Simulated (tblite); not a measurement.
# C3H9ClSi (SMILES CC(C)[SiH2]Cl): GFN2-xTB

Aim: the energy difference between two shapes of C3H9ClSi at GFN2-xTB, from 2 runs. 

The calculation is run with tblite 0.8.0.

22 further runs of the same task are left out: 22 set aside as unsound or not needed.

## (1) The structure to begin with

The species is C3H9ClSi (14 atoms), meant as a singlet with charge 0. SMILES: `CC(C)[SiH2]Cl`. The shape was relaxed beforehand at GFN2-xTB. This is one conformer, not always the lowest.

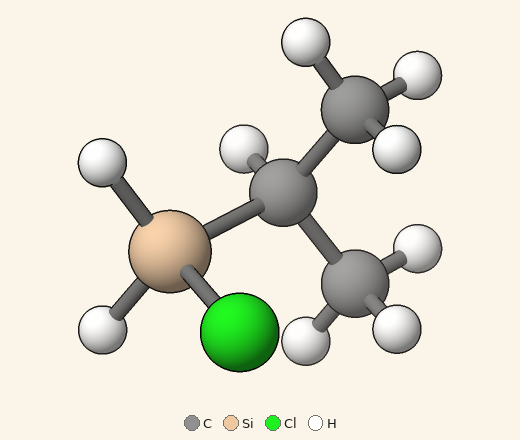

Viewed from a chosen angle; carbon grey, silicon light orange, chlorine green, hydrogen white.

## (2) Vibrational wavenumbers at GFN2-xTB

Input file start.xyz:

```xyz
14
start geometry
C      0.078033     0.987041    -1.146594
C     -0.463809     0.177552     0.031691
C     -0.746661    -1.259361    -0.407045
Si     0.721416     0.236245     1.531629
Cl     2.489064    -0.581353     1.010193
H      0.240442     2.025548    -0.865142
H      1.023761     0.573765    -1.491771
H     -0.623719     0.965765    -1.979533
H     -1.416325     0.626601     0.333590
H      0.170967    -1.749191    -0.726980
H     -1.178185    -1.838457     0.406906
H     -1.445582    -1.273101    -1.242516
H      0.964257     1.620787     1.932456
H      0.173642    -0.540941     2.641814
```

Input file xtb_job.py:

```python
import json
import numpy as np
from tblite.interface import Calculator
from tblite.interface import symbols_to_numbers
from ase.data import atomic_masses

symbols = list(map(str, np.loadtxt("start.xyz", skiprows=2, usecols=0, dtype=str, ndmin=1)))
numbers = np.array(symbols_to_numbers(symbols))
positions = np.loadtxt("start.xyz", skiprows=2, usecols=(1, 2, 3), ndmin=2) / 0.5291772

calculator = Calculator("GFN2-xTB", numbers, positions, charge=0, uhf=0)
calculator.set("verbosity", 0)
calculator.set("accuracy", 0.01)
sp = calculator.singlepoint()
h = 0.005  # bohr
n = positions.size
H, D = np.zeros((n, n)), np.zeros((n, 3))
for a in range(n):
    g, d = [], []
    for sign in (1, -1):
        x = positions.ravel().copy()
        x[a] += sign * h
        calculator.update(x.reshape(-1, 3))
        y = calculator.singlepoint()
        g.append(y.get('gradient').ravel())
        d.append(y.get('dipole'))
    H[a], D[a] = (g[0] - g[1]) / (2 * h), (d[0] - d[1]) / (2 * h)
mass = np.repeat(atomic_masses[numbers], 3)
H = (H + H.T) / 2 / np.sqrt(np.outer(mass, mass))
# project out translations and rotations
com = positions - atomic_masses[numbers] @ positions / atomic_masses[numbers].sum()
T = [np.tile(v, len(numbers)) for v in np.eye(3)] + [np.cross(com, v).ravel() for v in np.eye(3)]
U, sv, _ = np.linalg.svd((np.array(T) * np.sqrt(mass)).T)
Q = U[:, (sv > 1e-3 * sv.max()).sum():]
w, V = np.linalg.eigh(Q.T @ H @ Q)
freq = np.sign(w) * np.sqrt(np.abs(w)) * 5140.487
inten = (((Q @ V).T / np.sqrt(mass)) @ D) ** 2
inten = inten.sum(axis=1) * 974.88
print(f"E = {sp.get('energy'):.8f} Eh, max gradient {np.abs(sp.get('gradient')).max():.2e} Eh/bohr")
print("mode   frequency/cm^-1   IR/(km/mol)")
for i, (v, s) in enumerate(zip(freq, inten), 1):
    print(f"{i:4d} {v:14.2f} {s:14.3f}")
zpe = freq[freq > 0].sum() / 2 / 219474.63
print(f"imaginary modes: {(freq < -10).sum()}, zero-point energy {zpe:.6f} Eh = {zpe * 2625.4996:.4f} kJ/mol")
out = {k: np.asarray(sp.get(k)).tolist() for k in ("energy", "gradient", "charges", "dipole", "orbital-energies", "orbital-occupations")}
out.update(symbols=symbols, positions=(positions * 0.529177210903).tolist(), frequencies=freq.tolist(), intensities=inten.tolist(), zpe=zpe)
json.dump(out, open("results.json", "w"))
```

Started as:

```console
$ python xtb_job.py
```

What it wrote:

```text
E = -17.33684803 Eh, max gradient 1.98e-05 Eh/bohr
mode   frequency/cm^-1   IR/(km/mol)
   1          48.73          0.616
   2         113.11          2.306
   3         220.53          0.019
   4         241.59          0.054
   5         243.09          0.055
   6         334.41          3.150
   7         412.66          2.189
   8         491.23         44.816
   9         492.57         69.502
  10         576.59          0.025
  11         640.96         21.420
  12         718.85        496.479
  13         777.78        207.258
  14         945.57          9.772
  15         947.32          3.957
  16         994.39          0.766
  17        1042.59         24.201
  18        1131.24          2.376
  19        1178.26          2.291
  20        1280.97         15.330
  21        1307.32          0.011
  22        1413.51          4.497
  23        1425.99          3.094
  24        1498.47          0.554
  25        1507.58          0.628
  26        1509.83          3.352
  27        1514.77          7.756
  28        2254.83        344.342
  29        2275.56        137.307
  30        2924.77         43.179
  31        3006.76          0.028
  32        3010.72        109.255
  33        3021.66         19.221
  34        3026.30         37.753
  35        3030.49         30.799
  36        3030.91         37.520
imaginary modes: 0, zero-point energy 0.110700 Eh = 290.6440 kJ/mol
```

It took 1.7 s on 1 thread of Intel Xeon at 2.70GHz, shared host.

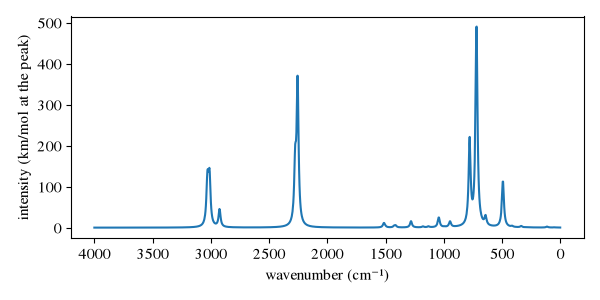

Harmonic infrared spectrum, unscaled, lines broadened by 10 cm⁻¹.

## (3) The distorted shape: energy and gradient at GFN2-xTB

Input file calc.py:

```python
"""GFN2-xTB energy and gradient with ASE"""
import json
import numpy as np
from ase import Atoms
from ase.units import Bohr
from tblite.ase import TBLite
from ase.units import Hartree
from ase.units import Debye

molecule = Atoms(["C", "C", "C", "Si", "Cl", "H", "H", "H", "H", "H", "H", "H", "H", "H"], positions=Bohr * np.array([
    [1.229308, 1.916373, -0.904034],
    [0.216793, 0.350735, 1.296174],
    [-0.343322, -2.365935, 0.506080],
    [2.374293, 0.480181, 4.096371],
    [5.827012, -1.084890, 3.170405],
    [1.548294, 3.886791, -0.374343],
    [3.021903, 1.152357, -1.591327],
    [-0.102193, 1.895775, -2.485734],
    [-1.546132, 1.220765, 1.972885],
    [1.377652, -3.324026, -0.118097],
    [-1.154014, -3.473126, 2.049419],
    [-2.753331, -2.435668, -2.329465],
    [2.855418, 3.125420, 4.899126],
    [1.349117, -0.996829, 6.250280],
]))
start = molecule.get_positions()

molecule.calc = TBLite(method="GFN2-xTB", charge=0, accuracy=0.1, spin_polarization=1.0)
print(f"Energy: {molecule.get_potential_energy() / Hartree:.6f} Eh")
print(f"Dipole: {np.linalg.norm(molecule.get_dipole_moment()) / Debye:.4f} D")
print("Charges:", np.round(molecule.get_charges(), 4))
print("Forces (eV/angstrom):")
for a, F in zip(molecule, molecule.get_forces()):
    print(f"{a.symbol:<2} {F[0]:11.6f} {F[1]:11.6f} {F[2]:11.6f}")
json.dump(dict(energy=molecule.get_potential_energy(), forces=molecule.get_forces().tolist(), dipole=molecule.get_dipole_moment().tolist(), charges=molecule.get_charges().tolist(),
               symbols=molecule.get_chemical_symbols(), start=start.tolist(), final=molecule.positions.tolist()), open("results.json", "w"))
```

Started as:

```console
$ python calc.py
```

What it wrote:

```text
------------------------------------------------------------
  cycle        total energy    energy error   density error
------------------------------------------------------------
      1     -17.02756466932  -1.7187614E+01   1.5801631E-01
      2     -17.20117847214  -1.7361380E-01   4.3364228E-02
      3     -17.21445834952  -1.3279877E-02   4.4277359E-02
      4     -17.21806698928  -3.6086398E-03   1.6381790E-02
      5     -17.22078552364  -2.7185344E-03   1.0774116E-02
      6     -17.21965069856   1.1348251E-03   1.1209630E-02
      7     -17.22111920442  -1.4685059E-03   2.6836049E-03
      8     -17.22119865650  -7.9452078E-05   1.1144610E-03
      9     -17.22120186593  -3.2094334E-06   5.0444863E-04
     10     -17.22120209489  -2.2895963E-07   4.6605827E-04
     11     -17.22120395532  -1.8604342E-06   2.0267876E-04
     12     -17.22120411281  -1.5748464E-07   1.0843888E-04
     13     -17.22120422433  -1.1152415E-07   4.6471872E-05
     14     -17.22120424272  -1.8391034E-08   1.9333710E-05
     15     -17.22120424077   1.9519533E-09   2.5494914E-05
     16     -17.22120424625  -5.4780855E-09   1.1631729E-05
     17     -17.22120424766  -1.4161827E-09   1.9011272E-06
------------------------------------------------------------

 total:                                   0.019 sec
Energy: -17.221204 Eh
Dipole: 2.0624 D
Charges: [-0.1034 -0.095  -0.0487  0.5157 -0.2504  0.0295  0.0385  0.0469  0.0264
  0.0478  0.0372 -0.1212 -0.0583 -0.065 ]
Forces (eV/angstrom):
C     0.117145    0.096110   -0.274556
C    -1.190274   -0.578736   -1.097153
C    -0.628820    0.502071   -0.831007
Si    1.259310   -0.224072    1.079835
Cl   -0.590512    0.266869    0.145218
H    -0.057540   -0.149801    0.056943
H    -0.143625    0.010427    0.074547
H     0.041860   -0.076274    0.162694
H    -0.014222   -0.059782   -0.234768
H    -0.547051    0.150113   -0.569051
H    -0.457769    0.191015   -0.571375
H     2.196613    0.042885    2.555597
H    -0.105665   -0.372012   -0.176303
H     0.120550    0.201186   -0.320623
```

Run time: 0.29 s. Hardware: 1 thread of Intel Xeon at 2.70GHz, shared host.

## (4) Summary of results

Level: GFN2-xTB.

| quantity | value |
| --- | --- |
| first shape: total energy | -17.33685 Eh |
| first shape: dipole moment | 1.83 D |
| first shape: HOMO energy | -10.77 eV |
| first shape: LUMO energy | -5.23 eV |
| first shape: HOMO–LUMO gap | 5.54 eV |
| first shape: largest force on an atom | 0.001 eV/Å |
| first shape: lowest harmonic wavenumber | 49 cm⁻¹ |
| first shape: highest harmonic wavenumber | 3031 cm⁻¹ |
| first shape: zero-point energy | 290.6 kJ/mol |
| distorted shape: total energy | -17.22120 Eh |
| distorted shape: dipole moment | 2.06 D |
| distorted shape: largest force on an atom | 3.370 eV/Å |
| energy change with the atoms displaced | 3.147 eV |

**Reading.** With the atoms displaced the energy rises by 3.15 eV (304 kJ/mol). All 36 modes (first shape) are real, so the shape is a minimum at this level. Mulliken charges (first shape) run from -0.24 on Cl5 to +0.50 on Si4.
